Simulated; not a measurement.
# PtSe2/PtSe2 (commensurate twisted bilayer): band gap by G0W0 on PBE, part 2 of 2

Wanted: the fundamental gap of PtSe2/PtSe2 (commensurate twisted bilayer) with a many-body correction, and what it costs.

PBE, then G0W0 on it, plane waves, PAW. Known limits of the many-body steps: not at the basis limit; coarse mesh for a sheet; no spin polarisation; d states lean on the start; no spin-orbit coupling.

So far: Starting point; Relaxation.

### 3. Bands along the symmetry lines

The cheap functional maps the bands first; the places of the edges decide which points the dearer methods must see.

This step: DFT, PBE, plane waves, PAW; PAW set soft_1.

The cell differs from the one that the last finished run ended in (c 44.500 → 39.800 Å).

File input.yaml:

```yaml
crystal:
  lattice:
    - [9.8951099034, 0.0, 0.0]
    - [-4.9475549517, 8.5694165496, 0.0]
    - [0.0, 0.0, 39.8]
  atoms:
    - { symbol: Pt, position: [0.3824091769, 0.4769023565, 0.4288646079] }
    - { symbol: Pt, position: [0.5230976435, 0.9055068205, 0.4288646079] }
    - { symbol: Pt, position: [0.6666666667, 0.3333333333, 0.4286560227] }
    - { symbol: Pt, position: [0.8104351761, 0.7622944717, 0.429761595] }
    - { symbol: Pt, position: [0.9518592956, 0.1895648239, 0.429761595] }
    - { symbol: Pt, position: [0.0944931795, 0.6175908231, 0.4288646079] }
    - { symbol: Pt, position: [0.2377055283, 0.0481407044, 0.429761595] }
    - { symbol: Se, position: [0.5717596631, 0.716950954, 0.461373921] }
    - { symbol: Se, position: [0.7122009913, 0.1437143683, 0.461922575] }
    - { symbol: Se, position: [0.8562856317, 0.568486623, 0.461922575] }
    - { symbol: Se, position: [0.0, 0.0, 0.4631129058] }
    - { symbol: Se, position: [0.1451912909, 0.4282403369, 0.461373921] }
    - { symbol: Se, position: [0.283049046, 0.8548087091, 0.461373921] }
    - { symbol: Se, position: [0.431513377, 0.2877990087, 0.461922575] }
    - { symbol: Se, position: [0.6219462989, 0.5264398251, 0.3959872206] }
    - { symbol: Se, position: [0.7625148803, 0.9522027245, 0.3967676067] }
    - { symbol: Se, position: [0.9044935262, 0.3780537011, 0.3959872206] }
    - { symbol: Se, position: [0.0477972755, 0.8103121558, 0.3967676067] }
    - { symbol: Se, position: [0.1896878442, 0.2374851197, 0.3967676067] }
    - { symbol: Se, position: [0.3333333333, 0.6666666667, 0.3960204544] }
    - { symbol: Se, position: [0.4735601749, 0.0955064738, 0.3959872206] }
    - { symbol: Pt, position: [0.3333333333, 0.6666666667, 0.5712547657] }
    - { symbol: Pt, position: [0.6207466246, 0.0960133924, 0.5712561538] }
    - { symbol: Pt, position: [0.9039866076, 0.5247332322, 0.5712561538] }
    - { symbol: Pt, position: [0.1909327878, 0.9526494266, 0.570239539] }
    - { symbol: Pt, position: [0.4752667678, 0.3792533754, 0.5712561538] }
    - { symbol: Pt, position: [0.7617166388, 0.8090672122, 0.570239539] }
    - { symbol: Pt, position: [0.0473505734, 0.2382833612, 0.570239539] }
    - { symbol: Se, position: [0.5733953299, 0.8570528712, 0.6037355828] }
    - { symbol: Se, position: [0.8594644078, 0.2871937801, 0.6040127794] }
    - { symbol: Se, position: [0.1429471288, 0.7163424587, 0.6037355828] }
    - { symbol: Se, position: [0.4277293723, 0.1405355922, 0.6040127794] }
    - { symbol: Se, position: [0.7128062199, 0.5722706277, 0.6040127794] }
    - { symbol: Se, position: [0.0, 0.0, 0.6027402919] }
    - { symbol: Se, position: [0.2836575413, 0.4266046701, 0.6037355828] }
    - { symbol: Se, position: [0.5211983934, 0.61463018, 0.5387326581] }
    - { symbol: Se, position: [0.8088040975, 0.0473513527, 0.5375603505] }
    - { symbol: Se, position: [0.0934317865, 0.4788016066, 0.5387326581] }
    - { symbol: Se, position: [0.38536982, 0.9065682135, 0.5387326581] }
    - { symbol: Se, position: [0.6666666667, 0.3333333333, 0.5383963088] }
    - { symbol: Se, position: [0.9526486473, 0.7614527447, 0.5375603505] }
    - { symbol: Se, position: [0.2385472553, 0.1911959025, 0.5375603505] }
  periodic: [true, true, false]
kpoints:
  mp_grid: { grid: [3, 3, 1] }
  band_path:
    path:
      - [0, 0, 0]
      - [0.5, 0, 0]
      - [0.3333333333333, 0.3333333333333, 0]
      - [0, 0, 0]
    npoints: 10
hamiltonian:
  xc: pbe
  pseudopotentials: { kind: paw, paw: { folder: soft_1 } }
scf:
  occupations: { method: fermi_dirac, width: 0.02 }
  n_extra_bands: 18
output:
  eigenvalues: true
  forces: true
  stress: true
```

On the command line:

```console
dft run input.yaml --threads 32 --pin off --max-ram 82944MiB --backend cuda --events-out ev --progress --plain --runs-dir out --devices 1 --max-vram 78GiB
```

Numbers of over 12 decimals in the logs are rounded to 6 here.

Output:

```text
[...]
GPUs: using 1 of 1 available (devices: 1).
[...]
Crystal: 42 atoms, lattice volume = 3374.854 Å³
Basis set: ecut = 420 eV, 66145 PW (Γ), exchange–correlation on 144×144×540 points (8 copies of the dense FFT grid, shifted against one another)
Bands: 368, of which v1, the nominal top of the filled ones, is band 350 counted from 1 (349 counted from 0)
Symmetry: 3 space group operations
[...]
k-points: 3 of 9 (time reversal used)
[...]
SCF iter   1: F=—  HF=-328507.657532 eV  |F-HF|=—  |Δ(HF+E_count)|=         —  Δρ=4.08e-2  dr2=6.22e1  ethr=3.10e-3  ⟨swp⟩=9.3  Hψ=5210  notcnv=0
[...]
SCF iter   6: F=—  HF=-328496.520974 eV  |F-HF|=—  |Δ(HF+E_count)|=   1.14e-3  Δρ=3.05e-4  dr2=3.48e-3  ethr=1.24e-5  ⟨swp⟩=3.0  Hψ=1875  notcnv=0  defer=12
[...]
SCF iter  12: F=—  HF=-328496.519855 eV  |F-HF|=—  |Δ(HF+E_count)|=   1.49e-6  Δρ=4.07e-6  dr2=1.20e-6  ethr=7.81e-10  ⟨swp⟩=4.0  Hψ=2450  notcnv=0  defer=12
[...]
SCF iter  14: F=-328496.519858 eV  HF=-328496.519858 eV  |F-HF|=8.70e-8  |Δ(HF+E_count)|=   5.27e-7  Δρ=6.03e-7  dr2=3.12e-8  ethr=1.43e-11  ⟨swp⟩=15.0  Hψ=4884  notcnv=0
SCF 1 converged in 14 iterations: F = -328496.519858 eV  dr2 = 3.12e-8
[...]
NSCF: frozen V_eff on 31 k-points
SCF converged after 14 iterations
Free energy (F): -328496.519858 eV
[...]
Internal energy: -328496.519858 eV  (E = F + TS)
E sigma→0 (E₀):  -328496.519858 eV
Entropy (-TS):   -0.000000 eV (-0.000 meV/atom)
Fermi energy:    -4.766197 eV
[...]
```

Wall time 30 s (1 × NVIDIA GB200 (shared by 2 runs) with 32 threads of Arm Neoverse V2, shared host); peak memory 2.2 GiB.

Numbers from this step:

```yaml
filled_bands: 350
gap: 0.6160 eV
valence_top_at: k = (0.400, 0.000, 0.000)
conduction_bottom_at: k = (0.383, 0.233, 0.000)
least_direct_gap: 0.7027 eV
cell_height: 39.80 Å
thickness_between_outer_atoms: 8.279 Å
ionisation_potential_top_face: 5.094 eV
electron_affinity_top_face: 4.478 eV
```

In a supercell the zone is folded, so edges from different points of the primitive zone can meet at one k.

The electronic bands at the labelled points (eV, zero at the top of the highest nominally filled band):

```csv
point,band 347,band 348,band 349,band 350,band 351,band 352,band 353,band 354
Γ,-0.68,-0.63,-0.63,-0.37,0.87,0.87,0.94,0.95
M,-0.76,-0.71,-0.14,-0.05,0.83,0.85,0.92,0.92
K,-0.81,-0.32,-0.30,-0.23,0.66,0.66,0.68,1.10
Γ,-0.68,-0.63,-0.63,-0.37,0.87,0.87,0.94,0.95
```

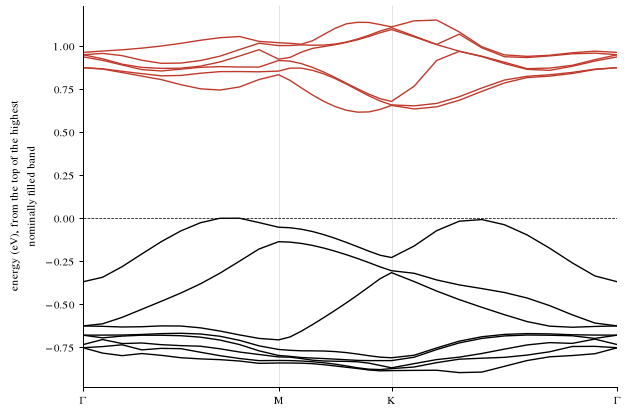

Electronic bands along the path; lines of filled and empty bands in two colours.

### 4. The quasiparticle correction

Now the one-shot GW correction: screening in the RPA, then the self-energy of the levels asked for. This step takes PAW set soft_1 files.

This step: G0W0 on PBE, plane waves, PAW; PAW set soft_1.

input.yaml, as its differences from that of step 3:

```diff
@@ -51,9 +51,2 @@
   mp_grid: { grid: [3, 3, 1] }
-  band_path:
-    path:
-      - [0, 0, 0]
-      - [0.5, 0, 0]
-      - [0.3333333333333, 0.3333333333333, 0]
-      - [0, 0, 0]
-    npoints: 10
 hamiltonian:
@@ -62,7 +55,9 @@
 scf:
-  occupations: { method: fermi_dirac, width: 0.02 }
-  n_extra_bands: 18
-output:
-  eigenvalues: true
-  forces: true
-  stress: true
+  occupations: { method: fixed }
+  convergence: { dr2_threshold: 1.0e-10 }
+gw:
+  n_empty_bands: 1938
+  ecut_chi: 52.0
+  qp_bands: [v4, c4]
+  qp_kpoints: band_edges
+  screening: { model: contour_deformation }
```

Output:

```text
GPUs: using 1 of 1 available (devices: 1).
[...]
Crystal: 42 atoms, lattice volume = 3374.854 Å³
Basis set: ecut = 420 eV, 66145 PW (Γ)
Bands: 420, of which v1, the nominal top of the filled ones, is band 350 counted from 1 (349 counted from 0)
Symmetry: 3 space group operations
[...]
k-points: 3 of 9 (time reversal used)
[...]
SCF iter   1: F=—  HF=-328507.679446 eV  |F-HF|=—  |Δ(HF+E_count)|=         —  Δρ=4.09e-2  dr2=6.24e1  ethr=3.10e-3  ⟨swp⟩=6.0  Hψ=4376  notcnv=0  defer=196
[...]
SCF iter   6: F=—  HF=-328496.519340 eV  |F-HF|=—  |Δ(HF+E_count)|=   7.86e-3  Δρ=3.29e-4  dr2=8.91e-3  ethr=1.08e-5  ⟨swp⟩=4.0  Hψ=2010  notcnv=0  defer=204
[...]
SCF iter  19: F=—  HF=-328496.519932 eV  |F-HF|=—  |Δ(HF+E_count)|=   1.51e-9  Δρ=6.29e-8  dr2=2.70e-10  ethr=1.00e-12  ⟨swp⟩=2.7  Hψ=1344  notcnv=0  defer=204
[...]
SCF iter  21: F=-328496.519932 eV  HF=-328496.519932 eV  |F-HF|=2.97e-9  |Δ(HF+E_count)|=  4.07e-10  Δρ=1.89e-8  dr2=2.01e-11  ethr=1.00e-12  ⟨swp⟩=2.3  Hψ=2835  notcnv=0
SCF 1 converged in 21 iterations: F = -328496.519932 eV  dr2 = 2.01e-11
[...]
the band table was solved once the SCF had ended and its energy, with any forces and stress, was formed, with the checks that follow a solve (6539 applications of the Hamiltonian). They found nothing against the state; the energy, forces and stress were not computed again (output.eigenvalues in the input reference)
[...]
G₀W₀ screening: q 1/3
[... further progress lines ...]
[...]
SCF converged after 21 iterations
Free energy (F): -328496.519932 eV
[...]
Internal energy: -328496.519932 eV  (E = F + TS)
E sigma→0 (E₀):  -328496.519932 eV
Fermi energy:    -5.099894 eV
[...]
° read free of the cell's end (the report's vacuum.weakly_bound_levels)
  °? not known for the slab's own: over its row's bound_up_to_ev there, or no deeper under its free states than its continued_xc_part_ev in size
--- G₀W₀: contour deformation, 7 samples at zero and on the imaginary axis and 1 off it, 9 q-points, 1938 empty bands' worth ---
  eigenvalues of the whole cell's RPA ε∞ on this k-mesh (on a slab, of 1 + 4πα/V) = 1.2488, 6.3553, 6.3553; static W/v taken at q = 0 is 0.333244
  gw.qp_kpoints: band_edges: 3 of 3 stored k-points solved, in 1 pass; an edge of the gap read off the rows below is read off those points alone
    ik  band        ε_KS         Σx   Σc(E_QP)       V_xc       Z   E_QP_lin       E_QP  E_QP is
     0   347     -5.7727   -17.6827     1.6409   -16.0754  0.7125    -5.7392    -5.7392  root
     0   348     -5.7192   -18.6343     1.7827   -16.8999  0.7127    -5.6710    -5.6708  root
     0   349     -5.7192   -18.6343     1.7827   -16.8999  0.7127    -5.6710    -5.6708  root
     0   350     -5.4629   -16.8367     1.3798   -15.4893  0.7096    -5.4305    -5.4305  root
     0   351     -4.2193   -16.0111    -2.3359   -18.9641  0.7193    -3.5781    -3.6021  root
     0   352     -4.2193   -16.0111    -2.3359   -18.9641  0.7193    -3.5781    -3.6021  root
     0   353     -4.1564   -16.1381    -2.4049   -19.1765  0.7175    -3.4954    -3.5230  root
     0   354     -4.1441   -16.0999    -2.4106   -19.1419  0.7174    -3.4853    -3.5127  root
     1   347     -5.7736   -19.0739     1.9435   -17.1660  0.7127    -5.7381    -5.7380  root
     1   348     -5.7419   -19.9205     2.0955   -17.8635  0.7097    -5.7033    -5.7033  root
     1   349     -5.4345   -19.1838     1.7135   -17.5457  0.7147    -5.3593    -5.3591  root
     1   350     -5.0999   -18.5138     1.4895   -17.1132  0.7171    -5.0112    -5.0109  root
     1   351     -4.3492   -16.2770    -2.2561   -19.1628  0.7232    -3.6914    -3.7195  root
     1   352     -4.2443   -16.1975    -2.3671   -19.1945  0.7188    -3.5880    -3.6144  root
     1   353     -4.2137   -16.3069    -2.3742   -19.3183  0.7186    -3.5484    -3.5765  root
     1   354     -4.1956   -16.0389    -2.4215   -19.0882  0.7179    -3.5411    -3.5677  root
     2   347     -5.9041   -19.4831     2.1880   -17.2931  0.7064    -5.9060    -5.9060  root
     2   348     -5.4098   -18.8702     1.6245   -17.3221  0.7145    -5.3336    -5.3333  root
     2   349     -5.3986   -19.1116     1.6527   -17.5429  0.7153    -5.3148    -5.3146  root
     2   350     -5.3219   -18.8047     1.4996   -17.4006  0.7156    -5.2268    -5.2264  root
     2   351     -4.4383   -16.3998    -2.1434   -19.1608  0.7260    -3.7962    -3.8207  root
     2   352     -4.4353   -16.3956    -2.1592   -19.1750  0.7258    -3.7899    -3.8150  root
     2   353     -4.4153   -16.3969    -2.1748   -19.1936  0.7255    -3.7677    -3.7934  root
     2   354     -3.9980   -16.1894    -2.6920   -19.5409  0.7108    -3.3021    -3.3385  root
```

The job ended after 3.9 min (1 × NVIDIA GB200 (shared by 2 runs) with 32 threads; peak memory 15 GiB; 7.2 min of CPU time).

This step gave:

| Property | Result |
| --- | --- |
| bands summed | 2288 |
| plane waves in the screening matrix | 2825 |
| q-points in the mesh | 9 |
| G0W0 gap on the mesh | 1.190 eV |
| k of the valence top | 0, 0.3333, 0 |
| k of the conduction bottom | 0.3333, 0.3333, 0 |
| starting gap on the mesh | 0.6616 eV |
| Z at the valence top | 0.7171 |
| Z at the conduction bottom | 0.7260 |
| least direct G0W0 gap on the computed points | 1.291 eV |

The gap on the mesh goes from 0.66 eV to 1.19 eV, a correction of +0.53 eV. Between the two edge states, bare exchange in place of the xc potential would open the gap by 4.16 eV, and correlation takes back 3.63 eV. The start differs from the 0.62 eV found before because this mesh misses an edge.

Limits: finite bands, cutoff and mesh; coarse mesh for a sheet; no spin polarisation; d states lean on the start; no spin-orbit coupling. v1 is the top filled band, c1 the lowest empty one. Levels before and after the correction, in eV, zero at the valence-band top of each column:

```csv
,conduction bottom,valence top
Kohn-Sham,0.66,0.00
G0W0,1.19,0.00
```

```csv
,level,occupation,energy (eV)
Kohn-Sham,(0 0.333 0) v3,2,-0.642
Kohn-Sham,(0 0.333 0) v2,2,-0.335
Kohn-Sham,(0 0.333 0) v1,2,0.000
Kohn-Sham,(0 0.333 0) c1,0,0.751
Kohn-Sham,(0 0.333 0) c2,0,0.856
Kohn-Sham,(0 0.333 0) c3,0,0.886
Kohn-Sham,(0.333 0.333 0) v3,2,-0.310
Kohn-Sham,(0.333 0.333 0) v2,2,-0.299
Kohn-Sham,(0.333 0.333 0) v1,2,-0.222
Kohn-Sham,(0.333 0.333 0) c1,0,0.662
Kohn-Sham,(0.333 0.333 0) c2,0,0.665
Kohn-Sham,(0.333 0.333 0) c3,0,0.685
G0W0,(0 0.333 0) v3,2,-0.692
G0W0,(0 0.333 0) v2,2,-0.348
G0W0,(0 0.333 0) v1,2,0.000
G0W0,(0 0.333 0) c1,0,1.291
G0W0,(0 0.333 0) c2,0,1.397
G0W0,(0 0.333 0) c3,0,1.434
G0W0,(0.333 0.333 0) v3,2,-0.322
G0W0,(0.333 0.333 0) v2,2,-0.304
G0W0,(0.333 0.333 0) v1,2,-0.215
G0W0,(0.333 0.333 0) c1,0,1.190
G0W0,(0.333 0.333 0) c2,0,1.196
G0W0,(0.333 0.333 0) c3,0,1.218
```

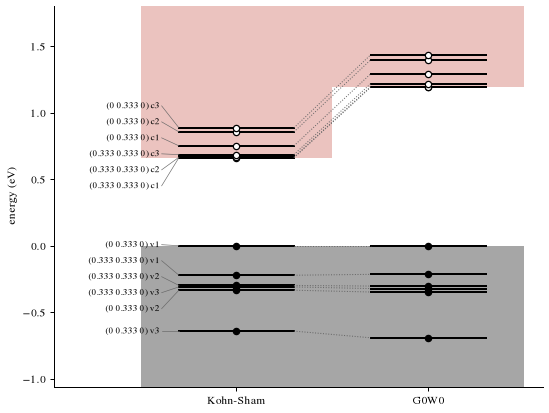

Levels before and after the correction. Shaded: valence and conduction bands. Filled marks are occupied levels, open marks empty ones.

How the two edges are built up, in eV (the quasiparticle level is the starting level plus Σx plus Σc less Vxc):

```csv
run,edge,start,Σx,Σc,Vxc,Z,QP
G0W0,valence top,-5.10,-18.51,1.49,-17.11,0.72,-5.01
G0W0,conduction bottom,-4.44,-16.40,-2.14,-19.16,0.73,-3.82
```

The mesh misses an edge: the PBE gap is 0.66 eV on it and 0.62 eV over path and its own mesh together. Taking the shift of +0.53 eV as rigid gives 1.14 eV for the zone.

### 5. Spin-orbit coupling

Spin-orbit coupling can split or shift the edges; a non-collinear run measures by how much.

This step: DFT, PBE with spin-orbit coupling, plane waves, PAW; PAW set soft_1.

input.yaml, as its differences from that of step 4:

```diff
@@ -51,13 +51,23 @@
   mp_grid: { grid: [3, 3, 1] }
+  band_path:
+    path:
+      - [0.0, 0.0, 0.0]
+      - [0.5, 0.0, 0.0]
+      - [0.3333333333, 0.3333333333, 0.0]
+      - [0.4, 0.0, 0.0]
+      - [0.3833333333, 0.2333333333, 0.0]
+      - [0.2333333333, 0.2333333333, 0.0]
+    npoints: 1
 hamiltonian:
   xc: pbe
-  pseudopotentials: { kind: paw, paw: { folder: soft_1 } }
+  pseudopotentials: { kind: paw_fr, paw: { folder: soft_1 } }
 scf:
-  occupations: { method: fixed }
-  convergence: { dr2_threshold: 1.0e-10 }
-gw:
-  n_empty_bands: 1938
-  ecut_chi: 52.0
-  qp_bands: [v4, c4]
-  qp_kpoints: band_edges
-  screening: { model: contour_deformation }
+  occupations: { method: fermi_dirac, width: 0.02 }
+  n_extra_bands: 36
+magnetization:
+  noncollinear: true
+  spin_orbit: true
+output:
+  eigenvalues: true
+  forces: true
+  stress: true
```

Output:

```text
[...]
GPUs: using 1 of 1 available (devices: 1).
[...]
non-collinear run that drives no moment, with spin-orbit: no starting moment large enough to seed its density (crystal.atoms[].spin), no starting occupations that ask for one, no magnetisation constraint and no magnetic field, so the semilocal B_xc is pinned to zero
[...]
Crystal: 42 atoms, lattice volume = 3374.854 Å³
Basis set: ecut = 420 eV, 66145 PW (Γ), exchange–correlation on 144×144×540 points (8 copies of the dense FFT grid, shifted against one another)
Bands: 736, of which v1, the nominal top of the filled ones, is band 700 counted from 1 (699 counted from 0)
Symmetry: 3 space group operations + 3 with time reversal
[...]
k-points: 3 of 9 (time reversal used)
Projection manifold: j_resolved (fully-relativistic pseudo-atomic orbitals)
[...]
SCF iter   1: F=—  HF=-328999.138940 eV  |F-HF|=—  |Δ(HF+E_count)|=         —  Δρ=4.24e-2  dr2=7.03e1  dr2_m=0.00e0 (ungated)  ethr=3.10e-3  |M|=0.00e0 ∫|m|=0.00e0 μB  |m|>n=0.0e0 m-floor=0.0e0 τ_xc=0.0e0  β_m=0.30  ⟨swp⟩=9.3  Hψ=12826  notcnv=0
[...]
spin=Noncollinear: Resta preconditioning applied to the charge; magnetization (m_x, m_y, m_z) channels mix plain (no charge-response kernel on spin).
SCF iter   2: F=—  HF=-328986.901853 eV  |F-HF|=—  |Δ(HF+E_count)|=    1.22e1  Δρ=1.55e-2  dr2=3.42e0  dr2_m=0.00e0 (ungated)  ethr=3.10e-3  |M|=0.00e0 ∫|m|=0.00e0 μB  |m|>n=0.0e0 m-floor=0.0e0 τ_xc=0.0e0  β_m=0.32  ⟨swp⟩=3.0  Hψ=4438  notcnv=0  defer=75
[...]
SCF iter   6: F=—  HF=-328986.329866 eV  |F-HF|=—  |Δ(HF+E_count)|=   2.74e-4  Δρ=3.22e-4  dr2=1.80e-2  dr2_m=0.00e0 (ungated)  ethr=2.06e-6  |M|=0.00e0 ∫|m|=0.00e0 μB  |m|>n=0.0e0 m-floor=0.0e0 τ_xc=0.0e0  β_m=0.60  ⟨swp⟩=4.0  Hψ=4404  notcnv=0  defer=58
[...]
SCF 1 converged in 14 iterations: F = -328986.333830 eV  dr2 = 7.07e-8
[...]
SCF converged after 14 iterations
[...]
```

Run time: 29 s. Hardware: 1 × NVIDIA GB200 (shared by 2 runs) with 32 threads; peak memory 12 GiB; 81 s of CPU time.

This step gave:

```
gap                             : 0.5943 eV
valence top at                  : k = (0.233, 0.233, 0.000)
conduction bottom at            : k = (0.383, 0.233, 0.000)
least direct gap                : 0.6561 eV
cell height                     : 39.80 Å
thickness between outer atoms   : 8.279 Å
ionisation potential (top face) : 5.054 eV
electron affinity (top face)    : 4.459 eV
```

The gap stands −0.02 eV against PBE, and the valence top moves to (0.233, 0.233, 0.000).

With spin-orbit coupling the PBE gap goes from 0.616 eV to 0.594 eV, a change of −0.022 eV, read at the same corners and edge points and on the mesh. Added to the G0W0 gap, 1.145 eV (1.190 eV on the mesh, less 0.046 eV for edges off it), it gives 1.123 eV.

### 6. Summary of results

* PBE gap: 0.62 eV, in a supercell, where edges may be folded
* G0W0 gap on the mesh: 1.19 eV, from k = (0.000, 0.333, 0.000) to k = (0.333, 0.333, 0.000)
* G0W0 gap over the zone (rigid shift): 1.14 eV
* with the spin-orbit change: 1.12 eV
* GW settings: 3×3×1 mesh, 1938 empty bands, screening to 52 eV, PAW set soft_1 files
* known limits: not at the basis limit; coarse mesh for a sheet; no spin polarisation; d states lean on the start

**Reading.** G0W0 changes the gap by +0.53 eV, from 0.66 eV to 1.19 eV on the mesh: the valence edge shifts by +0.09 eV and the conduction edge by +0.62 eV on the run's own scale; in a sheet such absolute shifts are far from their band limit. Z is 0.72 and 0.73 at the edges, as usual for well-defined quasiparticles. The GW step took 3.9 min, about 7.7 times the 30 s of the PBE step. Bands and cutoff are finite, so the gap is not at the basis limit. The miss can reach some tenths of an eV and take either sign; the mesh is an error of its own. The coupling also moves a band edge to another k point, so its change of the gap does not carry over to G0W0 exactly. The mesh in the plane is coarse for a sheet; gap and any exciton binding can still move on denser ones. The runs have no spin polarisation. For a closed low-spin shell that is the natural state; where a d or f shell is open it is a constraint, and the gap is then not the crystal's own. With d states at the gap, one-shot GW leans hard on its start.

[Paths, hosts, dates, memory and timing lines, banners, echoed tables and standing remarks are left out of the program output.]

[Logs are printed without paths, hosts, clocks, repeated set-up lines and the standing remarks that a program may print on its own settings, such as how far it seeks lower states.]

[Runs of the session that timed out or met a known fault of the program may be left out.]

[Cells called generated may have been cut or substituted from an entry of the Crystallography Open Database or the Materials Project.]

[Hosts, paths, dates, database ids (printed as entryN), source tags and the programs' standing remarks are cut or masked in the printed files.]
